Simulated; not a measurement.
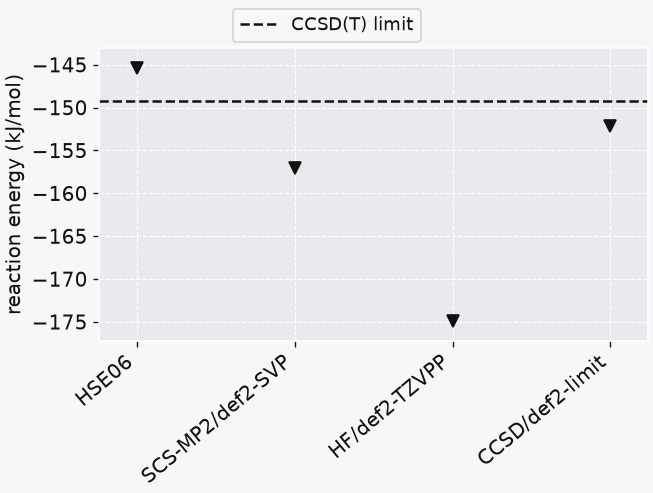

Electronic reaction energy of CH₈BNSi (BN[SiH2]C) + HF (F) → BSiNH₅F (BN[SiH2]F) + CH₄ (C) (SMILES in brackets) at several levels (functionals in def2-TZVPP unless a basis is named), isolated molecules at PBE0-D4 triple-zeta geometries, minima by their frequencies, no zero-point or thermal terms. The line is frozen-core CCSD(T) at the basis limit (MP2 extrapolated from triple and quadruple zeta, plus CCSD(T) less MP2 in a smaller set). The distance of SCS-MP2/def2-SVP to the limit includes basis error.

### What do zero-point energy and temperature add?

Zero-point change 5.1 kJ/mol; at 298.15 K and 1 bar the CCSD(T) limit plus thermal terms gives an enthalpy of reaction of −145.8 and a free energy of −143.1 kJ/mol (harmonic PBE0-D4 modes, ideal gas).

### Give the values.

| level | kJ/mol | less CCSD(T) limit |
| --- | --- | --- |
| HSE06 | −145.4 | 3.9 |
| SCS-MP2/def2-SVP | −157.0 | −7.8 |
| HF/def2-TZVPP | −174.8 | −25.6 |
| CCSD/def2-limit | −152.2 | −2.9 |
| CCSD(T) limit | −149.2 | 0.0 |

Caveats: one conformer of each flexible molecule.
